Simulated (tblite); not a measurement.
## Saddle-point search of C3H3FO2

The run: saddle-point search of C3H3FO2. Method and program: GFN2-xTB saddle search (eigenvector following) and harmonic vibrations, gas phase (tblite 0.8.0).

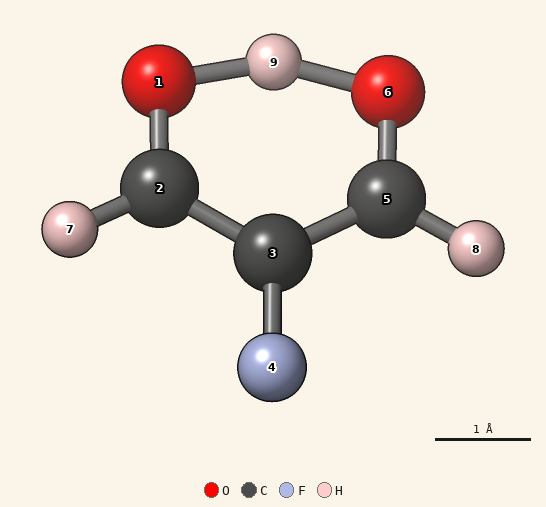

**Figure 1.** The starting structure (ball-and-stick view, seen at a tilt; atoms are numbered from 1 in the order of the input). Bond lengths as drawn: C–C 1.39 Å, C–F 1.35 Å, C–H 1.09 Å, C–O 1.27 Å and H–O 1.25 Å.

## Input
```
{"job": {"xc": "GFN2-xTB", "basis": "xTB", "kind": "saddle"}, "charge": 0, "multiplicity": 1}
O     -0.654382     1.511331    -0.535337
C     -1.121662     0.402383    -0.144227
C     -0.277094    -0.641560     0.222721
F     -0.791437    -1.821196     0.637201
C      1.100908    -0.451766     0.160471
O      1.589706     0.651145    -0.221706
H     -2.202708     0.270726    -0.095935
H      1.778443    -1.258750     0.442058
H      0.578225     1.337687    -0.465245
```

The first line tells a small driver script what to run in tblite; the rest is the geometry in Å.

Run on 1 CPU thread, shared host.

Command:
```bash
OMP_NUM_THREADS=1 python <driver script> task.json out
```

## What the program printed
```
step      E/eV     max force
  0    -565.06036   0.0280
  1    -565.06052   0.0000
lowest wavenumbers (cm-1): -1286.5 294.9 340.2 348.9 353.0 513.1
```

## Trajectory as extended XYZ (Å, eV, eV/Å), 2 frames, from step=0 to step=1
```
9
Properties=species:S:1:pos:R:3:forces:R:3 step=0 energy=-565.06036
O    -0.6544    1.5113   -0.5353    0.0040   0.0150   0.0130
C    -1.1217    0.4024   -0.1442    0.0130   0.0050   0.0000
C    -0.2771   -0.6416    0.2227    0.0030  -0.0050   0.0090
F    -0.7914   -1.8212    0.6372    0.0170  -0.0060  -0.0010
C     1.1009   -0.4518    0.1605    0.0000  -0.0140   0.0000
O     1.5897    0.6511   -0.2217   -0.0130   0.0100  -0.0080
H    -2.2027    0.2707   -0.0959   -0.0240   0.0080  -0.0120
H     1.7784   -1.2587    0.4421    0.0000  -0.0030   0.0080
H     0.5782    1.3377   -0.4652   -0.0010  -0.0110  -0.0100
9
Properties=species:S:1:pos:R:3:forces:R:3 step=1 energy=-565.06052
O    -0.6541    1.5129   -0.5311    0.0000   0.0000   0.0000
C    -1.1220    0.4028   -0.1432    0.0000   0.0000   0.0000
C    -0.2772   -0.6414    0.2241    0.0000   0.0000   0.0000
F    -0.7880   -1.8230    0.6369    0.0000   0.0000   0.0000
C     1.1008   -0.4519    0.1604    0.0000   0.0000   0.0000
O     1.5891    0.6503   -0.2247    0.0000   0.0000   0.0000
H    -2.2041    0.2726   -0.0997    0.0000   0.0000   0.0000
H     1.7779   -1.2586    0.4442    0.0000   0.0000   0.0000
H     0.5777    1.3363   -0.4669    0.0000   0.0000   0.0000
```

## Key numbers

| quantity | value |
| --- | --- |
| outcome | converged |
| total energy | −565.0605 eV |
| point group | C2v |
| peak memory | 0.19 GiB |

Timing: the tblite run behind this (9 atoms in its input) took 0.35 s of wall time on one thread of Intel Xeon 6975P-C. The machine was shared, so the time is rough.
